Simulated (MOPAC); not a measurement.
# C6H10 (SMILES C1CC2CC2C1): PM6-DH2X, part 2 of 2

MOPAC 23.2.5. The steps go on from the part before.

**3. The doublet cation: a structure relaxation at PM6-DH2X**

Contents of run.mop:

```
PM6-DH2X DISP DOUBLET CHARGE=1 UHF GNORM=0.05 CYCLES=300 AUX(PRECISION=6) T=10M THREADS=1
job C6H10

C     -0.828202 1     1.106125 1     0.430095 1
C      0.323363 1     0.487491 1     1.260864 1
C      1.035846 1    -0.503548 1     0.351816 1
C      0.218787 1    -1.664270 1    -0.198354 1
C      0.422703 1    -0.417664 1    -1.048211 1
C     -0.682694 1     0.628373 1    -1.036025 1
H     -0.801450 1     2.206065 1     0.485895 1
H     -1.804592 1     0.796668 1     0.838652 1
H     -0.060742 1    -0.007203 1     2.168852 1
H      1.024917 1     1.269121 1     1.599951 1
H      2.101866 1    -0.628917 1     0.519793 1
H     -0.762092 1    -1.877810 1     0.217944 1
H      0.724953 1    -2.583566 1    -0.476466 1
H      1.017771 1    -0.477148 1    -1.955206 1
H     -0.419561 1     1.471301 1    -1.698047 1
H     -1.631061 1     0.212829 1    -1.416264 1
```

Started as:

```console
mopac run.mop
```

run.out:

```text
MOPAC v23.2.5
PM6-DH2X CALCULATION RESULTS

 *  PM6-DH2X   - CORRECT DISPERSION, HALOGEN AND HYDROGEN BOND TERMS USING PM6-DH2X
 *  DOUBLET    - SPIN STATE DEFINED AS A DOUBLET
 *  UHF        - UNRESTRICTED HARTREE-FOCK CALCULATION
 *
 *
 *
 *                 CHARGE ON SYSTEM = +1
 *
 *
 *
 *  THREADS=1  - MULTI-THREADING NOT USED
 *  CYCLES=    - DO A MAXIMUM OF 300 STEPS
 *  GNORM      - EXIT WHEN GRADIENT NORM DROPS BELOW 0.050
 *  AUX        - OUTPUT AUXILIARY INFORMATION
 *  DISP       - PRINT DISPERSION AND HYDROGEN BOND ENERGIES
PM6-DH2X DISP DOUBLET CHARGE=1 UHF GNORM=0.05 CYCLES=300 AUX(PRECISION=6) T=10M THREADS=1
 job C6H10

   ATOM   CHEMICAL          X               Y               Z
  NUMBER   SYMBOL      (ANGSTROMS)     (ANGSTROMS)     (ANGSTROMS)

     1       C         -0.82820200  *   1.10612500  *   0.43009500  *
     2       C          0.32336300  *   0.48749100  *   1.26086400  *
     3       C          1.03584600  *  -0.50354800  *   0.35181600  *
     4       C          0.21878700  *  -1.66427000  *  -0.19835400  *
     5       C          0.42270300  *  -0.41766400  *  -1.04821100  *
     6       C         -0.68269400  *   0.62837300  *  -1.03602500  *
     7       H         -0.80145000  *   2.20606500  *   0.48589500  *
     8       H         -1.80459200  *   0.79666800  *   0.83865200  *
     9       H         -0.06074200  *  -0.00720300  *   2.16885200  *
    10       H          1.02491700  *   1.26912100  *   1.59995100  *
    11       H          2.10186600  *  -0.62891700  *   0.51979300  *
    12       H         -0.76209200  *  -1.87781000  *   0.21794400  *
    13       H          0.72495300  *  -2.58356600  *  -0.47646600  *
    14       H          1.01777100  *  -0.47714800  *  -1.95520600  *
    15       H         -0.41956100  *   1.47130100  *  -1.69804700  *
    16       H         -1.63106100  *   0.21282900  *  -1.41626400  *

          CARTESIAN COORDINATES

    NO.       ATOM           X           Y           Z

     1         C         -0.8282      1.1061      0.4301
     2         C          0.3234      0.4875      1.2609
     3         C          1.0358     -0.5035      0.3518
     4         C          0.2188     -1.6643     -0.1984
     5         C          0.4227     -0.4177     -1.0482
     6         C         -0.6827      0.6284     -1.0360
     7         H         -0.8014      2.2061      0.4859
     8         H         -1.8046      0.7967      0.8387
     9         H         -0.0607     -0.0072      2.1689
    10         H          1.0249      1.2691      1.6000
    11         H          2.1019     -0.6289      0.5198
    12         H         -0.7621     -1.8778      0.2179
    13         H          0.7250     -2.5836     -0.4765
    14         H          1.0178     -0.4771     -1.9552
    15         H         -0.4196      1.4713     -1.6980
    16         H         -1.6311      0.2128     -1.4163

           Empirical Formula: C6 H10  =    16 atoms

      MOLECULAR POINT GROUP   :   Cs

 DOUBLET STATE CALCULATION

          UHF CALCULATION, NO. OF ALPHA ELECTRONS =   17
                           NO. OF BETA  ELECTRONS =   16

          Geometry optimization using EF

          DIAGONAL MATRIX USED AS START HESSIAN

 CYCLE:     1 TIME:   0.016 TIME LEFT: 10.00M  GRAD.:   183.003 HEAT:  231.6461
 CYCLE:     2 TIME:   0.000 TIME LEFT: 10.00M  GRAD.:   136.582 HEAT:  218.1621
 CYCLE:     3 TIME:   0.008 TIME LEFT: 10.00M  GRAD.:   123.371 HEAT:  213.8950
 CYCLE:     4 TIME:   0.008 TIME LEFT: 10.00M  GRAD.:    72.061 HEAT:  210.9273
 CYCLE:     5 TIME:   0.016 TIME LEFT: 10.00M  GRAD.:    57.350 HEAT:  209.5087
 CYCLE:     6 TIME:   0.008 TIME LEFT: 10.00M  GRAD.:    46.183 HEAT:  208.9340
 CYCLE:     7 TIME:   0.008 TIME LEFT: 10.00M  GRAD.:    25.105 HEAT:  208.1106
 CYCLE:     8 TIME:   0.008 TIME LEFT: 10.00M  GRAD.:    34.873 HEAT:  208.0835
 CYCLE:     9 TIME:   0.000 TIME LEFT: 10.00M  GRAD.:    15.490 HEAT:  207.4223
 CYCLE:    10 TIME:   0.008 TIME LEFT: 10.00M  GRAD.:    22.730 HEAT:  207.2394
 CYCLE:    11 TIME:   0.008 TIME LEFT: 10.00M  GRAD.:    15.629 HEAT:  206.8876
 CYCLE:    12 TIME:   0.000 TIME LEFT: 10.00M  GRAD.:    19.726 HEAT:  206.7921
 CYCLE:    13 TIME:   0.008 TIME LEFT: 10.00M  GRAD.:    10.126 HEAT:  206.5907
 CYCLE:    14 TIME:   0.008 TIME LEFT: 10.00M  GRAD.:     7.793 HEAT:  206.5034
 CYCLE:    15 TIME:   0.000 TIME LEFT: 10.00M  GRAD.:    10.183 HEAT:  206.4124
 CYCLE:    16 TIME:   0.008 TIME LEFT: 10.00M  GRAD.:     7.428 HEAT:  206.2820
 CYCLE:    17 TIME:   0.000 TIME LEFT: 10.00M  GRAD.:     6.648 HEAT:  206.2223
 CYCLE:    18 TIME:   0.008 TIME LEFT: 10.00M  GRAD.:     7.996 HEAT:  206.1393
 CYCLE:    19 TIME:   0.008 TIME LEFT: 10.00M  GRAD.:     5.931 HEAT:  206.0873
 CYCLE:    20 TIME:   0.000 TIME LEFT: 10.00M  GRAD.:     5.640 HEAT:  206.0438
 CYCLE:    21 TIME:   0.008 TIME LEFT: 10.00M  GRAD.:     4.266 HEAT:  206.0189
 CYCLE:    22 TIME:   0.008 TIME LEFT: 10.00M  GRAD.:     3.364 HEAT:  205.9961
 CYCLE:    23 TIME:   0.000 TIME LEFT: 10.00M  GRAD.:     3.830 HEAT:  205.9687
 CYCLE:    24 TIME:   0.008 TIME LEFT: 10.00M  GRAD.:     2.927 HEAT:  205.9506
 CYCLE:    25 TIME:   0.008 TIME LEFT: 10.00M  GRAD.:     3.273 HEAT:  205.9156
 CYCLE:    26 TIME:   0.000 TIME LEFT: 10.00M  GRAD.:     3.231 HEAT:  205.8973
 CYCLE:    27 TIME:   0.016 TIME LEFT: 10.00M  GRAD.:     4.901 HEAT:  205.8568
 CYCLE:    28 TIME:   0.000 TIME LEFT: 10.00M  GRAD.:     4.499 HEAT:  205.8321
 CYCLE:    29 TIME:   0.008 TIME LEFT: 10.00M  GRAD.:     7.192 HEAT:  205.7422
 CYCLE:    30 TIME:   0.000 TIME LEFT: 10.00M  GRAD.:     5.163 HEAT:  205.7035
 CYCLE:    31 TIME:   0.008 TIME LEFT: 10.00M  GRAD.:     6.888 HEAT:  205.6180
 CYCLE:    32 TIME:   0.008 TIME LEFT: 10.00M  GRAD.:     5.536 HEAT:  205.5657
 CYCLE:    33 TIME:   0.000 TIME LEFT: 10.00M  GRAD.:     4.893 HEAT:  205.4797
 CYCLE:    34 TIME:   0.008 TIME LEFT: 10.00M  GRAD.:     3.088 HEAT:  205.4555
 CYCLE:    35 TIME:   0.016 TIME LEFT: 10.00M  GRAD.:     4.355 HEAT:  205.4346
 CYCLE:    36 TIME:   0.000 TIME LEFT: 10.00M  GRAD.:     2.387 HEAT:  205.4231
 CYCLE:    37 TIME:   0.008 TIME LEFT: 10.00M  GRAD.:     3.639 HEAT:  205.4285
 CYCLE:    38 TIME:   0.008 TIME LEFT: 10.00M  GRAD.:     1.104 HEAT:  205.4118
 CYCLE:    39 TIME:   0.000 TIME LEFT: 10.00M  GRAD.:     0.743 HEAT:  205.4097
 CYCLE:    40 TIME:   0.008 TIME LEFT: 10.00M  GRAD.:     2.563 HEAT:  205.4162
 CYCLE:    41 TIME:   0.008 TIME LEFT: 10.00M  GRAD.:     0.603 HEAT:  205.4058
 CYCLE:    42 TIME:   0.000 TIME LEFT: 10.00M  GRAD.:     0.398 HEAT:  205.4054
 CYCLE:    43 TIME:   0.008 TIME LEFT: 10.00M  GRAD.:     0.335 HEAT:  205.4052
 CYCLE:    44 TIME:   0.008 TIME LEFT: 10.00M  GRAD.:     0.314 HEAT:  205.4048
 CYCLE:    45 TIME:   0.000 TIME LEFT: 10.00M  GRAD.:     0.181 HEAT:  205.4047
 CYCLE:    46 TIME:   0.008 TIME LEFT: 10.00M  GRAD.:     0.197 HEAT:  205.4046
 CYCLE:    47 TIME:   0.000 TIME LEFT: 10.00M  GRAD.:     0.201 HEAT:  205.4046
 CYCLE:    48 TIME:   0.008 TIME LEFT: 10.00M  GRAD.:     0.217 HEAT:  205.4044
 CYCLE:    49 TIME:   0.000 TIME LEFT: 10.00M  GRAD.:     0.184 HEAT:  205.4043
 CYCLE:    50 TIME:   0.008 TIME LEFT: 10.00M  GRAD.:     0.331 HEAT:  205.4037
 CYCLE:    51 TIME:   0.000 TIME LEFT: 10.00M  GRAD.:     1.296 HEAT:  205.4046
 CYCLE:    52 TIME:   0.008 TIME LEFT: 10.00M  GRAD.:     0.334 HEAT:  205.4034
 CYCLE:    53 TIME:   0.008 TIME LEFT:  9.99M  GRAD.:     0.220 HEAT:  205.4032
 CYCLE:    54 TIME:   0.000 TIME LEFT:  9.99M  GRAD.:     0.126 HEAT:  205.4031
 CYCLE:    55 TIME:   0.008 TIME LEFT:  9.99M  GRAD.:     0.297 HEAT:  205.4033
 CYCLE:    56 TIME:   0.000 TIME LEFT:  9.99M  GRAD.:     0.158 HEAT:  205.4030
 CYCLE:    57 TIME:   0.008 TIME LEFT:  9.99M  GRAD.:     0.213 HEAT:  205.4031
 CYCLE:    58 TIME:   0.008 TIME LEFT:  9.99M  GRAD.:     0.098 HEAT:  205.4030
 CYCLE:    59 TIME:   0.000 TIME LEFT:  9.99M  GRAD.:     0.097 HEAT:  205.4030
 CYCLE:    60 TIME:   0.008 TIME LEFT:  9.99M  GRAD.:     0.027 HEAT:  205.4030

     GRADIENT =  0.02719 IS LESS THAN CUTOFF =  0.05000

 -------------------------------------------------------------------------------
 PM6-DH2X DISP DOUBLET CHARGE=1 UHF GNORM=0.05 CYCLES=300 AUX(PRECISION=6) T=10M THREADS=1
 job C6H10

     GEOMETRY OPTIMISED USING EIGENVECTOR FOLLOWING (EF).
     SCF FIELD WAS ACHIEVED

                              PM6-DH2X CALCULATION

          FINAL HEAT OF FORMATION =        205.40299 KCAL/MOL =     859.40612 KJ/MOL

          TOTAL ENERGY            =     -19873.27426 KCAL/MOL = ELECTRONIC ENERGY + CORE-CORE REPULSION
          ENERGY OF ATOMS         =      20079.63940 KCAL/MOL
                              SUM =        206.36514 KCAL/MOL
          DISPERSION ENERGY       =         -0.96215 KCAL/MOL
                              SUM =        205.40299 KCAL/MOL = FINAL HEAT OF FORMATION

          TOTAL ENERGY            =       -861.78674 EV
          ELECTRONIC ENERGY       =      -3998.19902 EV
          CORE-CORE REPULSION     =       3136.41229 EV
          COSMO AREA              =        129.35 SQUARE ANGSTROMS
          COSMO VOLUME            =        121.01 CUBIC ANGSTROMS

          GRADIENT NORM           =          0.02719          =       0.00680 PER ATOM
          IONIZATION POTENTIAL    =         14.363777 EV
          ALPHA SOMO LUMO (EV)    =        -14.364 -6.634
          BETA  SOMO LUMO (EV)    =        -16.471 -6.474
          NO. OF ALPHA ELECTRONS  =         17
          NO. OF BETA  ELECTRONS  =         16
          MOLECULAR WEIGHT        =         82.1450         POINT GROUP:  Cs

          MOLECULAR DIMENSIONS (Angstroms)

            Atom       Atom       Distance
            H    13    H     7     5.03586
            H    16    H     9     4.25216
            H     8    H    11     2.73979

          SCF CALCULATIONS        =         65

          WALL-CLOCK TIME         =      0.352 SECONDS
          COMPUTATION TIME        =      0.349 SECONDS

   ATOM   CHEMICAL          X               Y               Z
  NUMBER   SYMBOL      (ANGSTROMS)     (ANGSTROMS)     (ANGSTROMS)

     1       C         -0.85734834  *   0.97680838  *   0.43422864  *
     2       C          0.38212224  *   0.54846347  *   1.24434939  *
     3       C          1.04864565  *  -0.61060512  *   0.63871959  *
     4       C          0.28147308  *  -1.54680323  *  -0.21748914  *
     5       C          0.21606782  *  -0.49571044  *  -1.26150593  *
     6       C         -0.62676460  *   0.68945412  *  -1.06241805  *
     7       H         -1.06737492  *   2.05639893  *   0.59216513  *
     8       H         -1.76291610  *   0.44774093  *   0.79782940  *
     9       H          0.08517697  *   0.31303388  *   2.30527452  *
    10       H          1.08610051  *   1.40887738  *   1.37656684  *
    11       H          2.11951807  *  -0.77519548  *   0.78958160  *
    12       H         -0.71006070  *  -1.86077350  *   0.19743935  *
    13       H          0.79394262  *  -2.49374121  *  -0.49944955  *
    14       H          0.82301009  *  -0.59828393  *  -2.16570028  *
    15       H         -0.20430226  *   1.58882995  *  -1.57827816  *
    16       H         -1.61564572  *   0.55301325  *  -1.58452079  *

                             CARTESIAN COORDINATES

   1    C       -0.857348341     0.976808380     0.434228643
   2    C        0.382122236     0.548463467     1.244349395
   3    C        1.048645645    -0.610605124     0.638719594
   4    C        0.281473085    -1.546803233    -0.217489144
   5    C        0.216067820    -0.495710438    -1.261505934
   6    C       -0.626764602     0.689454119    -1.062418049
   7    H       -1.067374918     2.056398926     0.592165128
   8    H       -1.762916101     0.447740933     0.797829404
   9    H        0.085176972     0.313033883     2.305274518
  10    H        1.086100508     1.408877375     1.376566840
  11    H        2.119518069    -0.775195476     0.789581595
  12    H       -0.710060702    -1.860773496     0.197439351
  13    H        0.793942623    -2.493741213    -0.499449551
  14    H        0.823010093    -0.598283930    -2.165700280
  15    H       -0.204302261     1.588829948    -1.578278162
  16    H       -1.615645724     0.553013253    -1.584520792

           Empirical Formula: C6 H10  =    16 atoms

      MOLECULAR POINT GROUP   :   Cs

          ALPHA EIGENVALUES
 -35.83808 -31.67040 -31.11805 -27.22576 -25.84417 -23.69264 -22.65355 -21.04322
 -20.22865 -19.57988 -19.37882 -18.71121 -17.78350 -17.34473 -17.07030 -16.68365
 -14.36378  -6.63407  -2.35831  -1.79386  -1.53003  -1.33020  -1.18446  -0.69758
  -0.23331   0.04571   0.23134   0.41607   0.47479   0.75973   1.09955   1.26084
   1.29480   1.75653

           BETA EIGENVALUES
 -35.72241 -31.60100 -30.99697 -27.12972 -25.66928 -23.49436 -22.57250 -20.85883
 -19.99713 -19.41519 -19.27164 -18.67255 -17.70247 -17.22334 -16.99454 -16.47103
  -6.47362  -4.90299  -2.16668  -1.61515  -1.35586  -1.21667  -1.13994  -0.63526
  -0.15724   0.14631   0.28898   0.49069   0.53384   0.79601   1.12967   1.29377
   1.31447   1.76020

              NET ATOMIC CHARGES AND DIPOLE CONTRIBUTIONS

  ATOM NO.   TYPE          CHARGE      No. of ELECS.   s-Pop       p-Pop
    1          C          -0.198183        4.1982     1.08952     3.10866
    2          C          -0.385421        4.3854     1.09706     3.28836
    3          C           0.175648        3.8244     1.17283     2.65152
    4          C          -0.411440        4.4114     1.10199     3.30945
    5          C           0.173884        3.8261     1.17272     2.65340
    6          C          -0.385046        4.3850     1.09700     3.28804
    7          H           0.175002        0.8250     0.82500
    8          H           0.161565        0.8384     0.83843
    9          H           0.231282        0.7687     0.76872
   10          H           0.208934        0.7911     0.79107
   11          H           0.173340        0.8267     0.82666
   12          H           0.241745        0.7583     0.75825
   13          H           0.225122        0.7749     0.77488
   14          H           0.173449        0.8266     0.82655
   15          H           0.208911        0.7911     0.79109
   16          H           0.231208        0.7688     0.76879
 DIPOLE           X         Y         Z       TOTAL
 POINT-CHG.     0.896    -0.777    -0.435     1.263
 HYBRID         0.175    -0.086    -0.082     0.212
 SUM            1.071    -0.864    -0.517     1.470

          ATOMIC ORBITAL ELECTRON POPULATIONS

     Atom    s        px        py        pz
    1  C   1.08952   1.02680   1.16702   0.91483
    2  C   1.09706   1.09849   1.06964   1.12023
    3  C   1.17283   1.05422   0.91785   0.67945
    4  C   1.10199   1.19404   1.06922   1.04620
    5  C   1.17272   0.82551   0.93324   0.89465
    6  C   1.09700   1.14307   1.06823   1.07674
    7  H   0.82500
    8  H   0.83843
    9  H   0.76872
   10  H   0.79107
   11  H   0.82666
   12  H   0.75825
   13  H   0.77488
   14  H   0.82655
   15  H   0.79109
   16  H   0.76879

                    (SZ)    =    0.500000
                    (S**2)  =    0.767330

          ATOMIC ORBITAL SPIN POPULATIONS

    Atom   Total    s     px     py     pz
         Atomic
    1  C  0.0059  0.003  0.001  0.004 -0.002
    2  C -0.0167 -0.004  0.000 -0.010 -0.003
    3  C  0.5040  0.013  0.054  0.197  0.240
    4  C -0.0567 -0.006 -0.007  0.001 -0.044
    5  C  0.5065  0.013  0.278  0.162  0.054
    6  C -0.0167 -0.004  0.003 -0.011 -0.005
    7  H  0.0006  0.001
    8  H  0.0005  0.001
    9  H  0.0226  0.023
   10  H  0.0133  0.013
   11  H -0.0169 -0.017
   12  H  0.0314  0.031
   13  H  0.0030  0.003
   14  H -0.0170 -0.017
   15  H  0.0135  0.013
   16  H  0.0227  0.023

 *                    *
 * JOB ENDED NORMALLY *
 *                    *

 TOTAL JOB TIME:             0.35 SECONDS

 == MOPAC DONE ==
```

Run time: 0.38 s. Hardware: 1 thread of Arm Neoverse N1, shared host.

The path in brief:

| step | energy from the first frame kept (eV) | largest force (eV/Å) |
| --- | --- | --- |
| 0 | 0.0000 | 5.2383 |
| 3 | -0.8985 | 1.6334 |
| 6 | -1.0206 | 0.4817 |
| 9 | -1.0584 | 0.3633 |
| 12 | -1.0865 | 0.1677 |
| 15 | -1.0999 | 0.1378 |
| 18 | -1.1083 | 0.1422 |
| 21 | -1.1123 | 0.0591 |
| 24 | -1.1158 | 0.0549 |
| 27 | -1.1194 | 0.0852 |
| 30 | -1.1287 | 0.1779 |
| 33 | -1.1357 | 0.0510 |
| 36 | -1.1369 | 0.0720 |
| 39 | -1.1374 | 0.0468 |
| 42 | -1.1379 | 0.0055 |
| 45 | -1.1379 | 0.0036 |
| 48 | -1.1380 | 0.0028 |
| 51 | -1.1380 | 0.0067 |
| 54 | -1.1380 | 0.0051 |
| 57 | -1.1380 | 0.0018 |
| 59 | -1.1380 | 0.0005 |

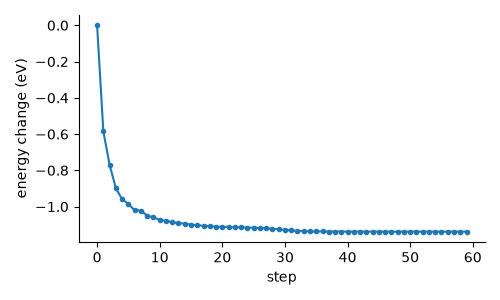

Energy along the run.

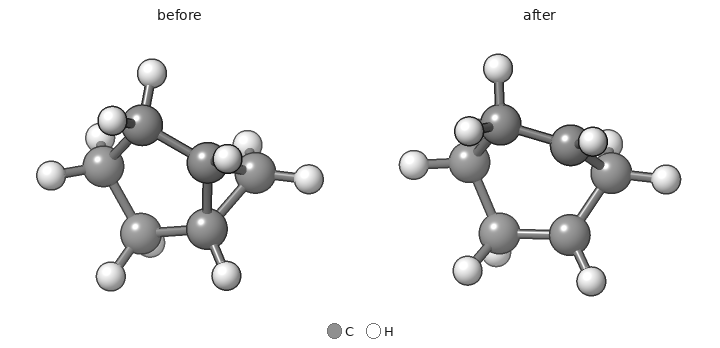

Before and after, at one scale.

After the run. Bond lengths: C1–C2 1.541 Å, C2–C3 1.468 Å, C3–C4 1.483 Å, C4–C5 1.483 Å, C1–C6 1.541 Å, C5–C6 1.468 Å, C1–H7 1.111 Å, C1–H8 1.110 Å, C2–H9 1.127 Å, C2–H10 1.120 Å, C3–H11 1.094 Å, C4–H12 1.120 Å, C4–H13 1.113 Å, C5–H14 1.094 Å, C6–H15 1.120 Å, C6–H16 1.127 Å. Some angles: C1–C2–C3 111.6°, C2–C1–C6 109.8°, C2–C3–C4 120.1°, C3–C4–C5 89.0°, C4–C5–C6 120.1°, C1–C6–C5 111.6°, C1–C2–H9 109.9°, C1–C2–H10 110.7°, C3–C2–H9 110.1°, C3–C2–H10 111.7°.

**4. What came out**

This closing draws on all 2 parts.

At PM6-DH2X:

```
                                                               quantity           value
                               run 1, PM6-DH2X: total energy at the end    -31.99082 Eh
                                         run 1, PM6-DH2X: dipole moment          0.39 D
                                           run 1, PM6-DH2X: HOMO energy       -10.31 eV
                                           run 1, PM6-DH2X: LUMO energy         2.75 eV
                                         run 1, PM6-DH2X: HOMO–LUMO gap        13.06 eV
                                     run 1, PM6-DH2X: dispersion energy    -3.55 kJ/mol
                                     run 1, PM6-DH2X: heat of formation    4.2 kcal/mol
                                doublet cation: total energy at the end    -31.67008 Eh
                             doublet cation: HOMO energy (over α and β)       -14.36 eV
                             doublet cation: LUMO energy (over α and β)        -6.63 eV
                                      doublet cation: dispersion energy    -4.03 kJ/mol
                                      doublet cation: heat of formation  205.4 kcal/mol
                                                   doublet cation: ⟨S²⟩           0.767
adiabatic ionisation energy (to the doublet cation, no zero-point term)        8.723 eV
```

What this shows: The adiabatic ionisation energy (to the doublet cation, no zero-point term) is 8.72 eV (842 kJ/mol). The second species lost a bond as it relaxed, so this leads to another structure. The optimisation (run 1, PM6-DH2X) took 53 steps and changed the energy by -0.194 eV. The optimisation (doublet cation) took 59 steps and changed the energy by -1.138 eV.
